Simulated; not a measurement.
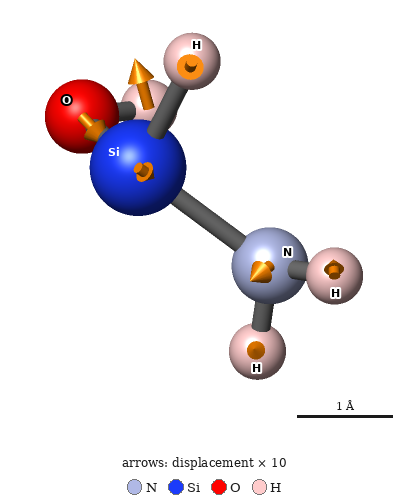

A relaxation of SiNH₄O (multiplicity 2). The starting structure is drawn; orange arrows show the displacements, 10 times their true length. The two geometries are superimposed by the best rigid fit.

The picture is a ball-and-stick view, seen from a free direction.

The start comes from PBE-D4/def2-SVP.

Method: UKS PBE0-D4/def2-TZVP. Set-up: force threshold 0.005 eV/Å; at most 150 steps.

**What happened in the run?**

The atom that moves furthest after the best rigid fit is an H atom (0.056 Å). By element the largest moves are H 0.056 Å, O 0.045 Å, N 0.035 Å, Si 0.026 Å. Some distances before and after: O–Si 1.689 → 1.649 Å, N–Si 1.756 → 1.723 Å, H–Si 1.523 → 1.500 Å, H–N 1.025 → 1.008 Å. Bond angles that change, for instance: Si–O–H 112.5° → 115.8°. After 7 geometry steps the energy has fallen by 5.54 kJ/mol. Largest force component: 1 eV/Å at the start, 0.0033 eV/Å at the end.

Timing: the PBE0-D4/def2-TZVP relaxation behind this (7 atoms in its input) took 18 s of wall time on 2 threads (processor not recorded). The program was a development build.
